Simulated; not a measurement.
A correction line for wB97M-V/def2-TZVPP: vertical ionisation energy

The vertical ionisation energy (cation less neutral) in eV of 6 molecular compounds of Zr: x at wB97M-V/def2-TZVPP, y at CCSD(T)/def2-TZVPP. Shapes, held fixed at every level: PBE0-D4/def2-TZVP. Flexible molecules stand in one conformer, not always the lowest. Programs: an electronic-structure code.

| molecule | x (eV) | y (eV) |
| --- | --- | --- |
| CH6O3SZr (SMILES C[O][Zr]([OH])([OH])[SH]) | 9.09 | 8.99 |
| C2H7Cl2NOZr (SMILES C[NH][Zr]([Cl])([Cl])[O]C) | 9.20 | 9.20 |
| C2H8ClNO2Zr (SMILES C[O][Zr]([NH2])([Cl])[O]C) | 9.42 | 9.31 |
| Zr(CH3)(OH)I2 | 9.66 | 9.63 |
| CH4Cl3NZr (SMILES C[NH][Zr]([Cl])([Cl])[Cl]) | 9.71 | ? |
| C8H4Zr (SMILES C#[C][Zr]([C]#C)([C]#C)[C]#C) | 10.30 | 10.46 |

Q: Fit y = c + s·x to the known rows and predict y for CH4Cl3NZr.

A: 
1. Means of the 5 rows: x = 9.5340, y = 9.518.
2. Σ(Δx)² = 0.92432, Σ(Δx·Δy) = 1.1, so the slope is 1.1/0.92432 = 1.1901.
3. Intercept: 9.518 − (1.1901) × 9.5340 = -1.828. The largest residual of the fit is 0.079.
4. CH4Cl3NZr: -1.828 + 1.1901 × 9.71 = 9.73 eV.

CCSD(T)/def2-TZVPP gives 9.71 eV, so the prediction is off by +0.02 eV, within the largest residual. Uncorrected, wB97M-V/def2-TZVPP misses CH4Cl3NZr by 0.00 eV, and the other rows by 0.08 on average. The line makes this one worse. Left out in turn, the other rows are missed by 0.09 eV on average, worse than no correction. Cations run unrestricted. For atoms past krypton def2 sets carry core potentials with scalar relativity. Outer-core shells of I, Zr are correlated, in sets that cover them unevenly.

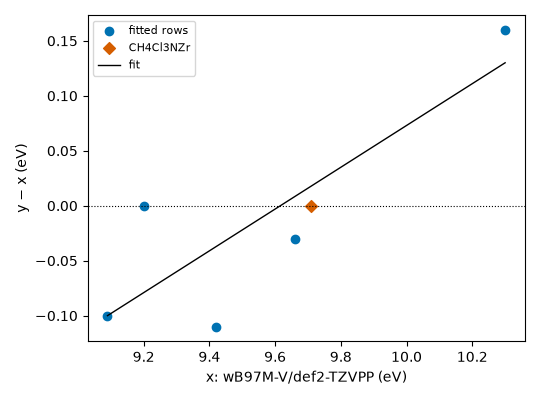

The correction y − x against x, with the fitted line and the withheld molecule.

Wall times with 9 to 15 atoms in the input: wB97M-V/def2-TZVPP single point (6 runs), 5.5 to 35 s each on 2 threads, plus one NVIDIA H100 GPU for 5 of the runs; CCSD(T)/def2-TZVPP single point (6 runs), 8.5 to 36 s each on one NVIDIA H100 GPU, with 2 threads. They ran on 2 threads of AMD EPYC 7R13 (where recorded), plus one NVIDIA H100 GPU for 11 of the runs. Each time covers all that its run computed. Some hosts and some GPUs were shared, so the times are rough. The program was a development build.
